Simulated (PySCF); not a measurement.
# Run report: C₄H₈F₂, NMR shielding calculation

C₄H₈F₂ (2,2-difluorobutane), computed with GIAO PW91/pcSseg-1 NMR shielding, non-relativistic, IEF-PCM benzene (PySCF 2.14.0).

The geometry comes from this level: GFN2-xTB. It belongs to a series of runs on one base structure; here: solvent benzene; PW91/pcSseg-1; level_shift 0.3. Figures and captions count atoms from 1; the log counts them from 0 in places.

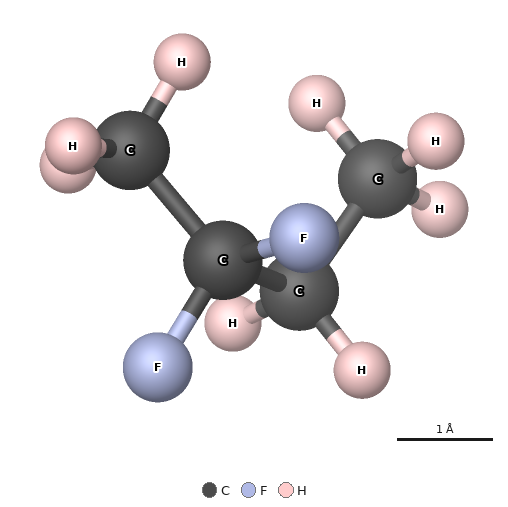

*The structure (ball-and-stick view, seen at a tilt).*

## Input
```
{"job": {"kind": "nmr", "xc": "PW91", "basis": "pcSseg-1", "solvent": "benzene", "pop": false, "scf": {"level_shift": 0.3}}, "charge": 0, "multiplicity": 1}
C     -1.528150    -0.228594     0.564530
C     -0.615321    -0.581596    -0.602929
C      0.609138     0.325063    -0.691659
C      1.505839     0.355487     0.532289
F      1.352124    -0.057268    -1.780236
F      0.210439     1.600922    -0.989913
H     -2.445587    -0.806997     0.499815
H     -1.052848    -0.449207     1.516636
H     -1.785382     0.827409     0.535654
H     -0.263337    -1.611488    -0.524976
H     -1.160589    -0.477852    -1.543628
H      0.984211     0.831698     1.356541
H      1.788165    -0.656888     0.805887
H      2.400620     0.928837     0.299823
```

The first line tells a small driver script what to run in PySCF; the rest is the geometry in Å.

Run as:
```bash
OMP_NUM_THREADS=1 python <driver script> task.json out
```

## The program's output
```
final grid: 111016 points
cycle   1  E = -356.6616833989  dE =  4.314e-01  |g| = 8.419e-01  |ddm| = 2.998e+00
cycle   2  E = -356.6387084477  dE =  2.297e-02  |g| = 1.037e+00  |ddm| = 9.532e-01
cycle   3  E = -356.7774779344  dE = -1.388e-01  |g| = 2.483e-01  |ddm| = 3.090e-01
cycle   4  E = -356.7881452647  dE = -1.067e-02  |g| = 5.482e-02  |ddm| = 1.208e-01
cycle   5  E = -356.7886790164  dE = -5.338e-04  |g| = 6.185e-03  |ddm| = 4.662e-02
cycle   6  E = -356.7886919086  dE = -1.289e-05  |g| = 2.328e-03  |ddm| = 1.155e-02
cycle   7  E = -356.7886935851  dE = -1.676e-06  |g| = 5.035e-04  |ddm| = 3.590e-03
cycle   8  E = -356.7886936768  dE = -9.169e-08  |g| = 2.850e-04  |ddm| = 1.115e-03
cycle   9  E = -356.7886936966  dE = -1.977e-08  |g| = 1.044e-04  |ddm| = 4.146e-04
cycle  10  E = -356.7886936996  dE = -2.972e-09  |g| = 2.527e-05  |ddm| = 1.593e-04
cycle  11  E = -356.7886936999  dE = -3.463e-10  |g| = 8.922e-06  |ddm| = 6.267e-05
level shift removed, Fock matrix diagonalised once more
converged SCF energy = -356.7886936999

GIAO shielding tensors (ppm)
atom      isotropic    diamagn.    paramagn.     s11        s22        s33       span
  0 C      170.685     248.145     -77.461    161.671    167.897    182.486     20.815
  1 C      143.597     250.155    -106.558    129.053    135.853    165.885     36.832
  2 C       44.297     242.429    -198.133     29.319     39.906     63.665     34.346
  3 C      157.546     250.743     -93.197    140.669    148.929    183.039     42.370
  4 F      264.369     474.480    -210.111    169.558    299.114    324.436    154.878
  5 F      280.875     476.319    -195.445    189.575    303.161    349.888    160.313
  6 H       30.501      28.692       1.810     26.054     27.829     37.622     11.567
  7 H       30.682      31.052      -0.369     26.389     29.761     35.897      9.508
  8 H       30.525      30.597      -0.072     26.273     29.578     35.723      9.450
  9 H       29.805      31.397      -1.592     26.163     29.008     34.243      8.080
 10 H       29.559      30.431      -0.872     25.509     29.156     34.013      8.504
 11 H       29.922      31.085      -1.163     25.947     29.535     34.284      8.337
 12 H       30.291      30.564      -0.273     26.795     28.367     35.711      8.916
 13 H       29.867      28.660       1.206     26.695     27.772     35.133      8.438
```

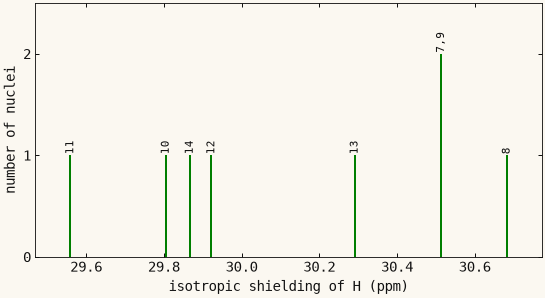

*Isotropic shieldings of the hydrogen nuclei in this fixed geometry, labelled by atom number; shielding grows to the right, so chemical shift grows to the left.*

The least shielded is H11 (29.6 ppm), the most shielded H8 (30.7 ppm).

## Results in brief

| quantity | value |
| --- | --- |
| outcome | converged |
| total energy | −356.788694 hartree |
| HOMO | −7.54 eV |
| LUMO | 0.58 eV |
| dipole moment | 2.49 D |
| isotropic shielding, C | 44.3 to 170.7 ppm |
| isotropic shielding, F | 264.4 to 280.9 ppm |
| isotropic shielding, H | 29.6 to 30.7 ppm |
| hardware | 1 CPU thread, shared host |
| wall time | 25 s |
| peak memory | 0.78 GiB |

## Remarks

Settings chosen away from the usual ones: solvent benzene; PW91/pcSseg-1; level_shift 0.3.

Hardware: one thread of Arm Neoverse N1. The machine was shared with other jobs.
